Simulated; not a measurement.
# Band structure of Hf₂CO₂

A single layer of Hf₂CO₂ with a hexagonal cell, 4.6 Å from its lowest to its highest nuclei, with a = 3.261 Å in the plane. The plot shows bands computed with PBE (a plane-wave cutoff of 420 eV and 6 × 6 × 1 k-points). Dots are the computed points. Zero is the top of the valence band.

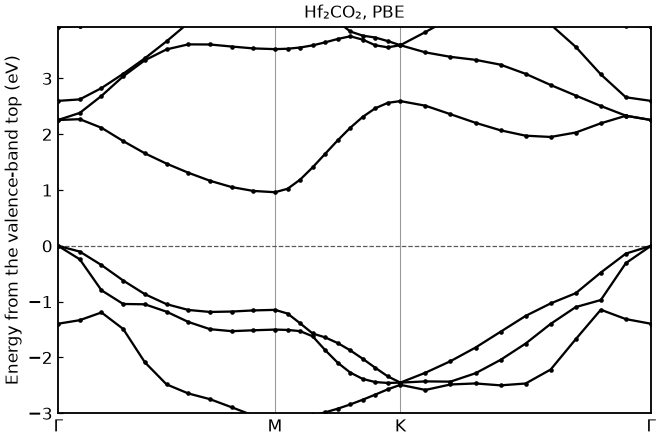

**Where on the path does the valence band peak?** At Γ.

**Where does the lowest empty state lie?** At M.

**Is the gap on this path direct, and how large is it?** Indirect, 0.96 eV; the smallest vertical gap is 2.11 eV.

PBE as a rule gives too small a gap, so the measured one is probably larger. Spin–orbit coupling is left out.

Cost of the run (SCF and bands, PBE, Hf2CO2, 5 atoms, k-mesh 6×6×1, cutoff 420 eV): 7.4 s of wall time on 4 threads of Arm Neoverse V1, shared host.
